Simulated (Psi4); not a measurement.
**A workflow on CrH4 (SMILES [H][Cr]([H])([H])[H])**

Wanted: a geometry optimisation (triplet CrH4, UB97-3c/def2-mTZVP), then a single-point energy (doublet [CrH4]+, UB97-3c/def2-mTZVP), then a structure relaxation (doublet [CrH4]+, UB97-3c/def2-mTZVP), then the energy (triplet CrH4, UB97-3c/def2-mTZVP) of CrH4. 

The results are computed with Psi4 1.11.

### Step 1. The system as given

CrH4: 5 atoms, total charge 0, spin state triplet. SMILES: `[H][Cr]([H])([H])[H]`. The shape comes from GFN2-xTB, which is rough for such elements, and wasn't checked as a minimum. The run starts from this shape.

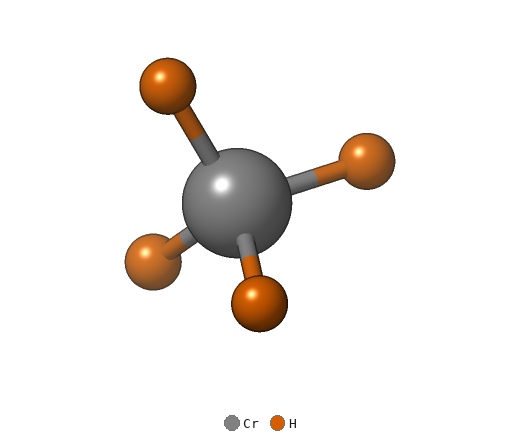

Viewed from a chosen angle; chromium grey, hydrogen orange.

### Step 2. A geometry optimisation at UB97-3c/def2-mTZVP (density fitting) (run 1)

File crh4.py:

```python
import psi4

psi4.set_memory(1600000000)
psi4.set_num_threads(1)
psi4.core.set_output_file('crh4.out', False)

molecule = psi4.geometry("""
0 3
Cr    -0.002300     0.001930     0.000380
H      0.009710    -0.019490     1.552760
H      1.458230     0.009740    -0.528040
H     -0.736930     1.274070    -0.500210
H     -0.728720    -1.266260    -0.524880
""")

psi4.set_options(dict(reference='uks'))

energy_value, wavefunction = psi4.optimize("b97-3c", molecule=molecule, return_wfn=True)
print('E =', round(energy_value, 9))
print(molecule.to_string(dtype='xyz', units='Angstrom'))
```

Run with:

```console
$ python crh4.py
```

crh4.out:

```text
[...]
  Running in c1 symmetry.
[...]
  Nuclear repulsion =   33.970233076583447
[...]
  Multiplicity = 3
[...]
  Nalpha       = 15
  Nbeta        = 13
[...]
    Number of basis functions: 45
[...]
   @DF-UKS iter   1: -1041.71134508061868    4.77237e+00   9.04869e-02 DIIS/ADIIS
[...]
   @DF-UKS iter   9: -1046.90327643456567   -9.09495e-13   6.16635e-09 DIIS
[...]
   @S^2 Observed:                2.170677498E+00
[...]
    Orbital Energies [Eh]
    ---------------------
    Alpha Occupied:
       1A   -214.421452     2A    -24.375265     3A    -20.763153
       4A    -20.763122     5A    -20.763090     6A     -2.813638
       7A     -1.804342     8A     -1.804319     9A     -1.804292
      10A     -0.320710    11A     -0.299542    12A     -0.299510
      13A     -0.299479    14A     -0.239539    15A     -0.239523
    Alpha Virtual:
      16A     -0.144786    17A     -0.144475    18A     -0.144271
      19A      0.045556    20A      0.146548    21A      0.146732
      22A      0.146998    23A      0.174191    24A      0.249737
      25A      0.249840    26A      0.249914    27A      0.298358
[...]
  @DF-UKS Final Energy: -1046.90327643456567
   => Energetics <=
    Nuclear Repulsion Energy =             33.1466321241956265
    One-Electron Energy =               -1504.7382822002118701
    Two-Electron Energy =                 474.9039741468674833
    DFT Exchange-Correlation Energy =     -50.2036169712328686
    Empirical Dispersion Energy =          -0.0119835341839920
    VV10 Nonlocal Energy =                  0.0000000000000000
    Total Energy =                      -1046.9032764345656688
[...]
 Multipole Moments:
 ------------------------------------------------------------------------------------
     Multipole            Electronic (a.u.)      Nuclear  (a.u.)        Total (a.u.)
 ------------------------------------------------------------------------------------
 L = 1.  Multiply by 2.5417464519 to convert [e a0] to [Debye]
 Dipole X            :         -0.0108790            0.0073589           -0.0035201
 Dipole Y            :          0.0087946           -0.0059715            0.0028231
 Dipole Z            :          0.0017172           -0.0011645            0.0005527
 Magnitude           :                                                    0.0045460
[...]
  -Total Gradient:
     Atom            X                  Y                   Z
    ------   -----------------  -----------------  -----------------
       1       -0.000157742116     0.000120084640     0.000014125746
       2        0.000007628542    -0.000061421748    -0.000128042419
       3       -0.000125589357    -0.000027838641     0.000022198893
       4        0.000122537516    -0.000086452161     0.000011458525
       5        0.000133224771     0.000055301544     0.000071796299
[...]
    Final optimized geometry and variables:
    Molecular point group: c1
    Full point group: C1
    Geometry (in Angstrom), charge = 0, multiplicity = 3:
    CR          -0.000141414389     0.000114752138     0.000022377610
    H            0.012306710397    -0.020213946440     1.591144096467
    H            1.496438792326     0.008366287123    -0.540302922590
    H           -0.755253893828     1.303740905068    -0.512760402470
    H           -0.746203503624    -1.297807252619    -0.539234051370
[...]
```

Standard output:

```text
Some dependencies such as QCElemental have not yet finished migration to pydantic v2. If issues are encountered please downgrade pydantic or upgrade QCElemental as appropriate
	Previous geometry is closer to target in internal coordinates, so using that one.

	Best geometry has RMS(Delta(q)) = 1.77e-07

Optimizer: Optimization complete!
E = -1046.903276435
5
0 3 CrH4
Cr                   -0.000141414389     0.000114752138     0.000022377610
H                     0.012306710397    -0.020213946440     1.591144096467
H                     1.496438792326     0.008366287123    -0.540302922590
H                    -0.755253893828     1.303740905068    -0.512760402470
H                    -0.746203503624    -1.297807252619    -0.539234051370
```

Run time: 21 s. Hardware: 1 thread of Intel Xeon Platinum 8259CL at 2.50GHz (Skylake/Cascade Lake), shared host; peak memory 0.4 GiB.

The path in brief:

```
step  energy from the first frame kept (eV)  largest force (eV/Å)
   0                                 0.0000                0.4796
   1                                -0.0346                0.0795
   2                                -0.0355                0.0102
```

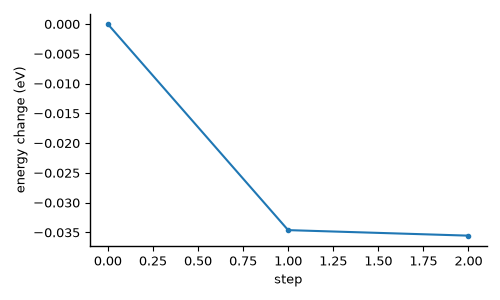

Energy along the run.

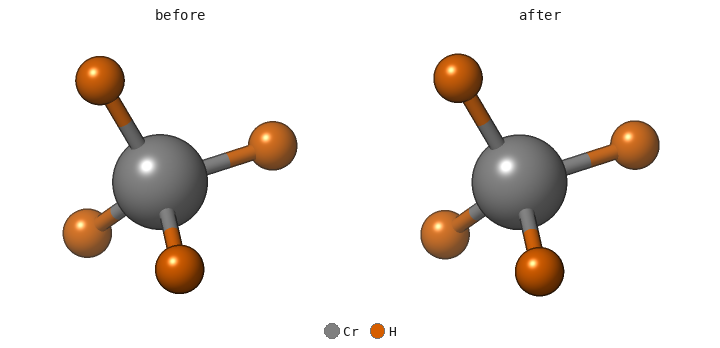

Before and after, at one scale.

After the run. Bond lengths: Cr1–H2 1.591 Å, Cr1–H3 1.591 Å, Cr1–H4 1.591 Å, Cr1–H5 1.591 Å. Angles: H2–Cr1–H3 109.4°, H2–Cr1–H4 109.7°, H2–Cr1–H5 109.4°, H3–Cr1–H4 109.4°, H3–Cr1–H5 109.3°, H4–Cr1–H5 109.7°.

### Step 3. The doublet cation: a single-point energy at UB97-3c/def2-mTZVP (density fitting) (run 2)

File crh4.xyz:

```xyz
5
CrH4
Cr    -0.002235     0.001871     0.000368
H      0.010214    -0.018458     1.591490
H      1.494346     0.010122    -0.539957
H     -0.757347     1.305497    -0.512414
H     -0.748297    -1.296051    -0.538888
```

File run.py:

```python
import psi4

psi4.set_memory(1600000000)
psi4.set_num_threads(1)
psi4.core.set_output_file('psi4.out', False)

with open('crh4.xyz') as f:
    atoms = ''.join(f.readlines()[2:])
geom = psi4.geometry('1 2\n' + atoms + 'symmetry c1')

psi4.set_options({
    'reference': 'uks',
})

E = psi4.energy('b97-3c')
print(f'b97-3c energy: {E:.10f} Eh')
```

Run with:

```console
$ python run.py
```

psi4.out:

```text
[...]
  Running in c1 symmetry.
[...]
  Nuclear repulsion =   33.146631405073819
[...]
  Multiplicity = 2
[...]
  Nalpha       = 14
  Nbeta        = 13
[...]
    Number of basis functions: 45
[...]
   @DF-UKS iter   1: -1041.39735988639063    5.04687e+00   8.92532e-02 DIIS/ADIIS
[...]
   @DF-UKS iter  19: -1046.51831530102163   -2.17665e-09   6.43871e-07 DIIS
[...]
   @S^2 Observed:                8.247813181E-01
[...]
    Orbital Energies [Eh]
    ---------------------
    Alpha Occupied:
       1A   -214.757491     2A    -24.706599     3A    -21.106312
       4A    -21.091424     5A    -21.091279     6A     -3.120287
       7A     -2.120486     8A     -2.103802     9A     -2.103530
      10A     -0.593313    11A     -0.593044    12A     -0.587170
      13A     -0.580771    14A     -0.529799
    Alpha Virtual:
      15A     -0.527850    16A     -0.419310    17A     -0.418921
      18A     -0.412899    19A     -0.113149    20A     -0.086757
      21A     -0.086189    22A     -0.084460    23A     -0.055997
      24A      0.041616    25A      0.041860    26A      0.042120
[...]
  @DF-UKS Final Energy: -1046.51831530102163
   => Energetics <=
    Nuclear Repulsion Energy =             33.1466314050738191
    One-Electron Energy =               -1495.8751810629516967
    Two-Electron Energy =                 466.0518268797115411
    DFT Exchange-Correlation Energy =     -49.8296089895037895
    Empirical Dispersion Energy =          -0.0119835333513279
    VV10 Nonlocal Energy =                  0.0000000000000000
    Total Energy =                      -1046.5183153010216301
[...]
 Multipole Moments:
 ------------------------------------------------------------------------------------
     Multipole            Electronic (a.u.)      Nuclear  (a.u.)        Total (a.u.)
 ------------------------------------------------------------------------------------
 L = 1.  Multiply by 2.5417464519 to convert [e a0] to [Debye]
 Dipole X            :         -0.0095513            0.0073610           -0.0021903
 Dipole Y            :          0.0078202           -0.0059724            0.0018478
 Dipole Z            :          0.0016285           -0.0011628            0.0004657
 Magnitude           :                                                    0.0029032
[...]
```

On the terminal:

```text
b97-3c energy: -1046.5183153010 Eh
```

Wall time 11 s (1 thread of Intel Xeon Platinum 8259CL at 2.50GHz (Skylake/Cascade Lake), shared host); peak memory 0.37 GiB.

### Step 4. The doublet cation: a geometry optimisation at UB97-3c/def2-mTZVP (density fitting) (run 3)

File calc.in:

```
memory 1.6 GB

molecule geom {
  1 2
  Cr
  H 1 1.591301
  H 1 1.591155 2 109.40542
  H 1 1.591408 3 109.42808 2 120.15864
  H 1 1.591228 3 109.27726 2 -119.75044
  symmetry c1
}

set {
  reference uks
}

optimize('b97-3c')
```

Run with:

```console
$ psi4 -i calc.in -o calc.out -n 1
```

calc.out:

```text
[...]
  Running in c1 symmetry.
[...]
  Nuclear repulsion =   33.146630719560157
[...]
  Multiplicity = 2
[...]
  Nalpha       = 14
  Nbeta        = 13
[...]
    Number of basis functions: 45
[...]
   @DF-UKS iter   1: -1041.39735981127296    5.04687e+00   8.92532e-02 DIIS/ADIIS
[...]
   @DF-UKS iter  12: -1046.51988197370702   -1.59162e-12   4.05789e-09 DIIS
[...]
   @S^2 Observed:                8.345325227E-01
[...]
    Orbital Energies [Eh]
    ---------------------
    Alpha Occupied:
       1A   -214.749486     2A    -24.697568     3A    -21.095959
       4A    -21.083146     5A    -21.083024     6A     -3.113941
       7A     -2.115954     8A     -2.097196     9A     -2.097051
      10A     -0.592374    11A     -0.588013    12A     -0.587322
      13A     -0.587100    14A     -0.525794
    Alpha Virtual:
      15A     -0.518834    16A     -0.424563    17A     -0.424209
      18A     -0.385250    19A     -0.112701    20A     -0.106610
      21A     -0.066828    22A     -0.066266    23A     -0.052720
      24A      0.037897    25A      0.038076    26A      0.049902
[...]
  @DF-UKS Final Energy: -1046.51988197370702
   => Energetics <=
    Nuclear Repulsion Energy =             33.7676265484283036
    One-Electron Energy =               -1497.2422589074417374
    Two-Electron Energy =                 466.8318290630179490
    DFT Exchange-Correlation Energy =     -49.8643558755965657
    Empirical Dispersion Energy =          -0.0127228021148783
    VV10 Nonlocal Energy =                  0.0000000000000000
    Total Energy =                      -1046.5198819737070153
[...]
 Multipole Moments:
 ------------------------------------------------------------------------------------
     Multipole            Electronic (a.u.)      Nuclear  (a.u.)        Total (a.u.)
 ------------------------------------------------------------------------------------
 L = 1.  Multiply by 2.5417464519 to convert [e a0] to [Debye]
 Dipole X            :         -0.0002404            0.0002302           -0.0000103
 Dipole Y            :         -0.0009490            0.0007551           -0.0001939
 Dipole Z            :          0.0008407           -0.0006903            0.0001504
 Magnitude           :                                                    0.0002456
[...]
  -Total Gradient:
     Atom            X                  Y                   Z
    ------   -----------------  -----------------  -----------------
       1       -0.000032631658    -0.000007203357     0.000020894100
       2       -0.000010565544     0.000019166676     0.000007687998
       3        0.000024828653     0.000013019535    -0.000001750490
       4        0.000000581669    -0.000029304609    -0.000005389084
       5        0.000016225722     0.000003945925    -0.000021273953
[...]
    Final optimized geometry and variables:
    Molecular point group: c1
    Full point group: C1
    Geometry (in Angstrom), charge = 1, multiplicity = 2:
    CR
    H             1    1.562152
    H             1    1.562187      2  104.229684
    H             1    1.562176      3  104.437140      2  127.087917
    H             1    1.562201      3  120.282187      2 -116.523377
    Psi4 run time: 0:01:24.73
[...]
```

Standard output:

```text
Optimizer: Optimization complete!
```

Run time: 86 s. Hardware: 1 thread of Intel Xeon Platinum 8259CL at 2.50GHz (Skylake/Cascade Lake), shared host; peak memory 0.4 GiB.

The path in brief:

```
step  energy from the first frame kept (eV)  largest force (eV/Å)
   0                                 0.0000                0.2863
   1                                -0.0153                0.0634
   2                                -0.0165                0.0387
   3                                -0.0191                0.0509
   4                                 0.0846                0.4585
   5                                -0.0070                0.2071
   6                                -0.0357                0.0594
   7                                 0.0874                0.4584
   8                                 0.0117                0.2695
   9                                -0.0408                0.0549
  10                                -0.0426                0.0098
  11                                -0.0426                0.0034
  12                                -0.0426                0.0020
```

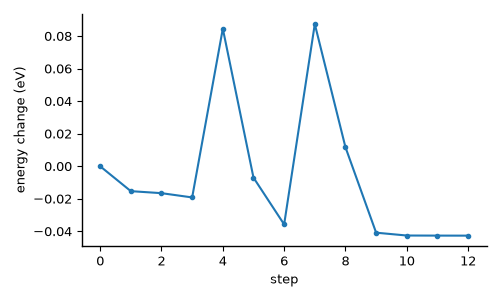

Energy along the run.

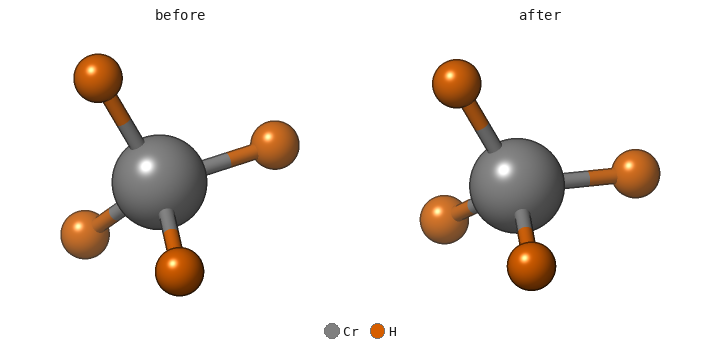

Before and after, at one scale.

After the run. Bond lengths: Cr1–H2 1.562 Å, Cr1–H3 1.562 Å, Cr1–H4 1.562 Å, Cr1–H5 1.562 Å. Angles: H2–Cr1–H3 104.2°, H2–Cr1–H4 120.3°, H2–Cr1–H5 104.5°, H3–Cr1–H4 104.4°, H3–Cr1–H5 120.3°, H4–Cr1–H5 104.2°.

### Step 5. A single-point energy at UB97-3c/def2-mTZVP (density fitting) (run 4)

File job.py:

```python
import psi4

psi4.set_memory('1600 MB')
psi4.set_num_threads(1)
psi4.core.set_output_file('crh4.out', False)

molecule = psi4.geometry("""
0 3
Cr    -0.00398354     0.00332592     0.00067841
H      0.01911080    -0.03438546     2.95238715
H      2.85178003     0.01545229    -0.74724684
H     -1.15485699     2.30158815    -1.45131533
H     -1.73045623    -2.26979351    -0.75251918
units au
symmetry c1
""")

psi4.set_options({
    'reference': 'uks',
})

e, wfn = psi4.energy("b97-3c", molecule=molecule, return_wfn=True)
print(f'b97-3c energy: {e:.10f} Eh')
```

Run with:

```console
$ python job.py
```

crh4.out:

```text
[...]
  Running in c1 symmetry.
[...]
  Nuclear repulsion =   33.767621941472242
[...]
  Multiplicity = 3
[...]
  Nalpha       = 15
  Nbeta        = 13
[...]
    Number of basis functions: 45
[...]
   @DF-UKS iter   1: -1041.62851864181380    4.84598e+00   9.09612e-02 DIIS/ADIIS
[...]
   @DF-UKS iter  12: -1046.89910168889196   -2.23172e-08   1.30023e-07 DIIS
[...]
   @S^2 Observed:                2.155240138E+00
[...]
    Orbital Energies [Eh]
    ---------------------
    Alpha Occupied:
       1A   -214.417779     2A    -24.371555     3A    -20.761158
       4A    -20.758661     5A    -20.758618     6A     -2.810059
       7A     -1.803505     8A     -1.799852     9A     -1.799786
      10A     -0.324741    11A     -0.306664    12A     -0.296736
      13A     -0.296675    14A     -0.236887    15A     -0.236262
    Alpha Virtual:
      16A     -0.150385    17A     -0.150040    18A     -0.121152
      19A      0.044535    20A      0.126212    21A      0.161384
      22A      0.161717    23A      0.174530    24A      0.250992
      25A      0.251040    26A      0.259107    27A      0.295413
[...]
  @DF-UKS Final Energy: -1046.89910168889196
   => Energetics <=
    Nuclear Repulsion Energy =             33.7676219414722425
    One-Electron Energy =               -1506.0074619407073442
    Two-Electron Energy =                 475.5766784747903557
    DFT Exchange-Correlation Energy =     -50.2232173680495393
    Empirical Dispersion Energy =          -0.0127227963975775
    VV10 Nonlocal Energy =                  0.0000000000000000
    Total Energy =                      -1046.8991016888919603
[...]
 Multipole Moments:
 ------------------------------------------------------------------------------------
     Multipole            Electronic (a.u.)      Nuclear  (a.u.)        Total (a.u.)
 ------------------------------------------------------------------------------------
 L = 1.  Multiply by 2.5417464519 to convert [e a0] to [Debye]
 Dipole X            :         -0.0010982            0.0007496           -0.0003486
 Dipole Y            :          0.0002873           -0.0002193            0.0000680
 Dipole Z            :          0.0010149           -0.0006981            0.0003169
 Magnitude           :                                                    0.0004760
[...]
```

Standard output:

```text
b97-3c energy: -1046.8991016889 Eh
```

Wall time 8.4 s (1 thread of Intel Xeon Platinum 8259CL at 2.50GHz (Skylake/Cascade Lake), shared host); peak memory 0.36 GiB.

### Step 6. Summary of results

```
                                                               quantity           value
                     run 1, UB97-3c/def2-mTZVP: total energy at the end  -1046.90328 Eh
                               run 1, UB97-3c/def2-mTZVP: dipole moment          0.01 D
          run 1, UB97-3c/def2-mTZVP: HOMO energy (highest over α and β)        -6.52 eV
           run 1, UB97-3c/def2-mTZVP: LUMO energy (lowest over α and β)        -3.94 eV
                                        run 1, UB97-3c/def2-mTZVP: ⟨S²⟩           2.171
                                    doublet cation, run 2: total energy  -1046.51832 Eh
              doublet cation, run 2: HOMO energy (highest over α and β)       -14.42 eV
               doublet cation, run 2: LUMO energy (lowest over α and β)       -14.36 eV
                                            doublet cation, run 2: ⟨S²⟩           0.825
                         doublet cation, run 3: total energy at the end  -1046.51988 Eh
              doublet cation, run 3: HOMO energy (highest over α and β)       -14.31 eV
               doublet cation, run 3: LUMO energy (lowest over α and β)       -14.12 eV
                                            doublet cation, run 3: ⟨S²⟩           0.835
                                run 4, UB97-3c/def2-mTZVP: total energy  -1046.89910 Eh
                               run 4, UB97-3c/def2-mTZVP: dipole moment          0.00 D
          run 4, UB97-3c/def2-mTZVP: HOMO energy (highest over α and β)        -6.43 eV
           run 4, UB97-3c/def2-mTZVP: LUMO energy (lowest over α and β)        -4.09 eV
                                        run 4, UB97-3c/def2-mTZVP: ⟨S²⟩           2.155
adiabatic ionisation energy (to the doublet cation, no zero-point term)       10.433 eV
```

**Reading.** The adiabatic ionisation energy (to the doublet cation, no zero-point term) is 10.43 eV (241 kcal/mol). ⟨S²⟩ (run 1, UB97-3c/def2-mTZVP) is 2.17 where a pure triplet has 2.00: the reference is spin-contaminated. The optimisation (run 1, UB97-3c/def2-mTZVP) took 3 steps and changed the energy by -0.036 eV. The optimisation (doublet cation, run 3) took 13 steps and changed the energy by -0.043 eV. ⟨S²⟩ (run 4, UB97-3c/def2-mTZVP) is 2.16 where a pure triplet has 2.00: the reference is spin-contaminated.
